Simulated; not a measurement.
# NbTe2 monolayer (2H): from the cell to its phonons, part 2 of 2

The cell of NbTe2 monolayer (2H) is at rest. What are its phonons? After the zone centre comes a 4×4×1 q mesh on a 20×20×1 k mesh.

DFT PBE, scalar-relativistic, plane waves, PAW.

So far. Step 2 (Modes at Γ): Before it was imposed, the acoustic sum rule was missed by 1.0e-4 eV/Å². Small misses are needed for a sound result but don't prove that mesh and cutoff are converged. The lowest optical mode is real, 90.6 cm⁻¹.

## Step 3: The dispersion (continued)

Interpolated from a 4×4×1 q mesh. Phonon branches along the path, in cm⁻¹:

| point | branch 1 | branch 2 | branch 3 | branch 4 | branch 5 | branch 6 | branch 7 | branch 8 | branch 9 |
| --- | --- | --- | --- | --- | --- | --- | --- | --- | --- |
| Γ | 0 | 0 | 0 | 91 | 91 | 156 | 200 | 200 | 241 |
| M | -34 | 72 | 76 | 110 | 130 | 138 | 142 | 182 | 201 |
| K | 82 | 83 | 96 | 122 | 132 | 135 | 146 | 173 | 219 |
| Γ | 0 | 0 | 0 | 91 | 91 | 156 | 200 | 200 | 241 |

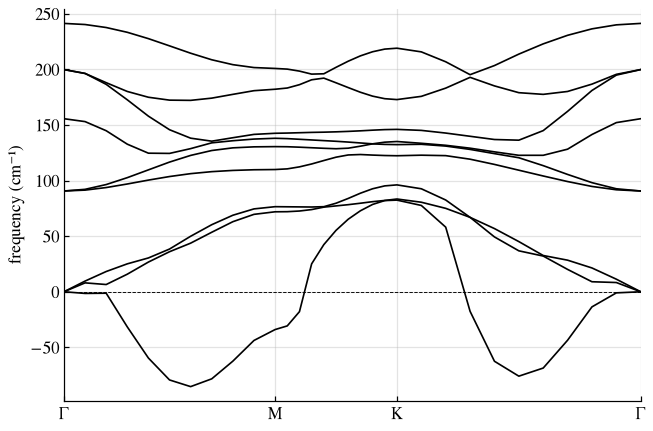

Phonon branches along the path.

The phonon density of states has structure finer than the step of the table below, so its rows give means over 20 cm⁻¹, whole bins alone (the curve runs from -87.5 to 242 cm⁻¹). Peaks (cm⁻¹: height): -77.5: 0.0198, 72.5: 0.0596, 127.5: 0.136, 177.5: 0.0653, 197.5: 0.0481.

Tetrahedra on a 20×20×1 mesh, mean over bins of 5 cm-1. Interpolated from a 4×4×1 q mesh. Phonon density of states against wavenumber; means over each step:

| wavenumber (cm⁻¹) | phonon density of states (1/cm⁻¹/cell) |
| --- | --- |
| -60 | 0.0102 |
| -40 | 0.00738 |
| -20 | 0.00418 |
| 0 | 0.00697 |
| 20 | 0.0150 |
| 40 | 0.0255 |
| 60 | 0.0336 |
| 80 | 0.0341 |
| 100 | 0.0311 |
| 120 | 0.0809 |
| 140 | 0.0789 |
| 160 | 0.00736 |
| 180 | 0.0446 |
| 200 | 0.0358 |
| 220 | 0.0166 |

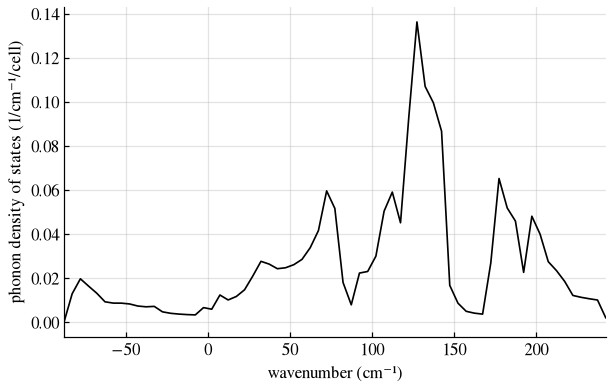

Phonon density of states, plotted against wavenumber.

The partial phonon density of states has structure finer than the step of the table below, so its rows give means over 25 cm⁻¹, whole bins alone (the curve runs from -95.3 to 258 cm⁻¹). Peaks (cm⁻¹: height): Nb -77.5: 0.0153, -61.9: 0.0132, 56.0: 0.0139, 73.8: 0.0195, 138.3: 0.0298, 182.8: 0.0281, 202.9: 0.0292; Te 73.8: 0.0383, 129.4: 0.128, 178.4: 0.0322.

Phonopy on the run's constants, 17x17x1 mesh, Gaussian sigma 2.5 cm-1. Interpolated from a 4×4×1 q mesh. Table of partial phonon density of states by wavenumber; means over each step; values in 1/cm⁻¹/cell:

| wavenumber (cm⁻¹) | Nb | Te |
| --- | --- | --- |
| -75 | 0.00867 | 0.00443 |
| -50 | 0.00464 | 0.00307 |
| -25 | 0.00387 | 0.00315 |
| 0 | 0.00199 | 0.00405 |
| 25 | 0.00630 | 0.0120 |
| 50 | 0.0104 | 0.0164 |
| 75 | 0.0128 | 0.0255 |
| 100 | 7.0e-4 | 0.0316 |
| 125 | 0.00822 | 0.0839 |
| 150 | 0.0104 | 0.0227 |
| 175 | 0.0168 | 0.0177 |
| 200 | 0.0236 | 0.0113 |
| 225 | 0.0103 | 0.00370 |

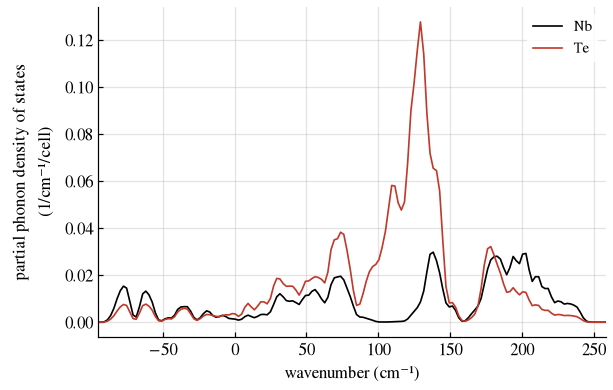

Partial phonon density of states, plotted against wavenumber.

Symmetry leaves 4 wavevectors to solve. The lowest mode among them, the acoustic zeros apart, lies at q = (0, 0.25, 0) and is imaginary, 79.3i cm⁻¹, so the energy falls along it. Between them the interpolated path dips to 85i cm⁻¹.

## Step 4: Another isotope

An isotope changes the mass and not the force constants, so no new electronic calculation is needed; the shifts show which modes move this element.

The same force constants with the mass of Te changed from 127.600 to 129.906 u (phonopy, no LO-TO term). Both lists are sorted by frequency; levels can cross, so a row need not hold one and the same mode. Modes under 3 cm⁻¹ are left out. Isotope shifts, by row:

| q | rank | natural mass (cm⁻¹) | changed mass (cm⁻¹) |
| --- | --- | --- | --- |
| 0 0 0 | 4 | 90.56 | 89.75 |
| 0 0 0 | 5 | 90.56 | 89.75 |
| 0 0 0 | 6 | 155.6 | 154.2 |
| 0 0 0 | 7 | 199.8 | 199.3 |
| 0 0 0 | 8 | 199.8 | 199.3 |
| 0 0 0 | 9 | 241.3 | 240.7 |
| 0 0.25 0 | 1 | -79.33 | -79.1 |
| 0 0.25 0 | 2 | 35.98 | 35.78 |
| 0 0.25 0 | 3 | 38.39 | 38.13 |
| 0 0.25 0 | 4 | 103.6 | 102.7 |
| 0 0.25 0 | 5 | 116.6 | 115.5 |
| 0 0.25 0 | 6 | 124.4 | 123.3 |
| 0 0.25 0 | 7 | 145.7 | 145.2 |
| 0 0.25 0 | 8 | 172.3 | 171.2 |
| 0 0.25 0 | 9 | 221.1 | 220.6 |
| 0 -0.5 0 | 1 | -33.99 | -33.85 |
| 0 -0.5 0 | 2 | 71.89 | 71.46 |
| 0 -0.5 0 | 3 | 76.51 | 76.04 |
| 0 -0.5 0 | 4 | 109.9 | 108.9 |
| 0 -0.5 0 | 5 | 130.5 | 129.3 |
| 0 -0.5 0 | 6 | 138 | 137.6 |
| 0 -0.5 0 | 7 | 142.5 | 141.2 |
| 0 -0.5 0 | 8 | 182.1 | 181.2 |
| 0 -0.5 0 | 9 | 200.8 | 200.2 |
| 0.25 0.25 0 | 1 | 40.1 | 39.96 |
| 0.25 0.25 0 | 2 | 71.25 | 70.8 |
| 0.25 0.25 0 | 3 | 75.26 | 74.82 |
| 0.25 0.25 0 | 4 | 121.1 | 120 |
| 0.25 0.25 0 | 5 | 130.1 | 128.9 |
| 0.25 0.25 0 | 6 | 130.1 | 129.1 |
| 0.25 0.25 0 | 7 | 141.3 | 140.4 |
| 0.25 0.25 0 | 8 | 187.8 | 187.3 |
| 0.25 0.25 0 | 9 | 201.1 | 200.5 |

A mode of this element alone would shift by -0.89 %. The highest zone-centre frequency without the field goes from 241.3 to 240.7 cm⁻¹ (-0.2 %). The product of the frequency ratios over all optical modes at Γ is 0.966; the product rule, (m/m′)^(3k/2) (M′/M)^(3/2) with k = 2 such atoms and M the mass of the cell, gives 0.967.

## Step 5: Outcome

```yaml
space_group_within_0p01_a: P-6m2
area_per_atom: 3.94 Å²
electronic_character: no gap on this mesh
highest_optical_mode_at_the_zone_centre_no_lo_to_term: 241 cm⁻¹
lowest_optical_zone_centre_mode: 90.6 cm⁻¹
lowest_mode_on_the_q_mesh_acoustic_modes_at_gamma_apart: -79.3 cm⁻¹
highest_frequency_on_the_path_or_at_a_solved_wavevector: 241 cm⁻¹
imaginary_modes_on_the_4x4x1_q_mesh: yes
```

**Reading.** Modes are clearly imaginary (beyond 10i cm⁻¹) at 2 of the 4 irreducible wavevectors, most at q = (0, 0.25, 0) (79.3i cm⁻¹), so this structure is not a minimum of the energy. The optical modes at Γ span 91 to 241 cm⁻¹. The highest mode in this list at Γ, 241.2 cm⁻¹, is mostly motion of Nb (73 % of the kinetic energy). With no gap, or one that is small against the smearing, the frequencies hang on the k mesh and the smearing, most of all near Kohn anomalies. The phonon runs are without spin polarisation, although the cell has an odd electron count. In a sheet or slab the interpolated bending branch near Γ is rough, since the rotational sum rule isn't imposed. Spin-orbit coupling is left out, which can matter for the heavy elements here. The starting cell was built on a prototype and not taken from a measurement. These are harmonic frequencies at zero temperature: anharmonic shifts, linewidths and thermal expansion are left out.

The run (DFPT phonons, PBE, NbTe2, 3 atoms, k-mesh 20×20×1, cutoff 420 eV, q-mesh 4×4×1) took 14 min on 8 threads of Arm Neoverse V2, shared host.

[Logs are printed without paths, hosts, clocks, repeated set-up lines and the standing remarks that a program may print on its own settings, such as how far it seeks lower states.]

[Hosts, paths, dates, database ids (printed as entryN), source tags and the programs' standing remarks are cut or masked in the printed files.]
